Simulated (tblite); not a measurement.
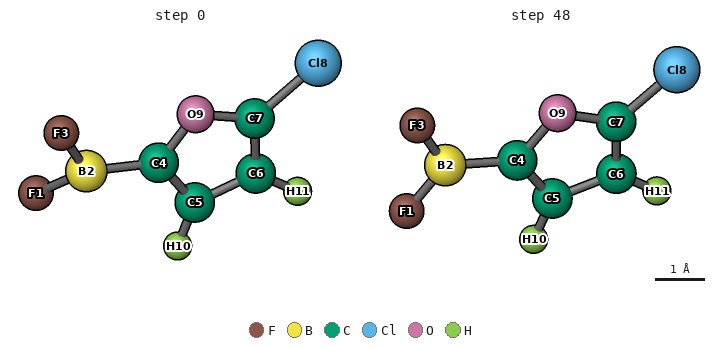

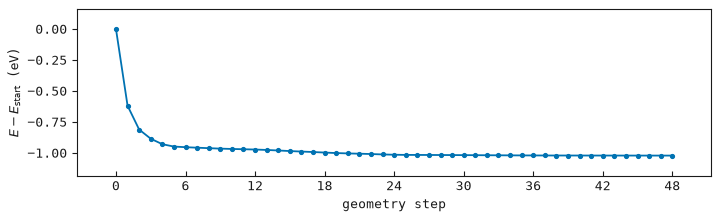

First and last geometry of a relaxation of C$_{4}$H$_{2}$BClF$_{2}$O, with the history of the run. A ball-and-stick model, seen from a free direction.

Computed with tblite, GFN2-xTB geometry optimisation, gas phase. 

What do the curves and the structures tell?

It converged. The energy falls by 1.021 eV in 48 geometry steps. F1 moves most after the best rigid fit: 0.60 Å. By element the largest moves are F 0.60 Å, Cl 0.21 Å, H 0.19 Å, B 0.14 Å, C 0.11 Å, O 0.07 Å. Among the contacts that change: F1–B2 1.479 → 1.321 Å, B2–F3 1.440 → 1.315 Å, C4–O9 1.310 → 1.366 Å, C7–Cl8 1.750 → 1.694 Å. Bond angles that change, for instance: Cl8–C7–O9 125.1° → 117.9°, F3–B2–C4 119.8° → 124.2°, C6–C7–O9 107.4° → 111.7°. Among other motions, torsion angles change about B2–C4 by about 25°. The run took 0.25 s on 1 thread of Arm Neoverse V2, on a shared host.
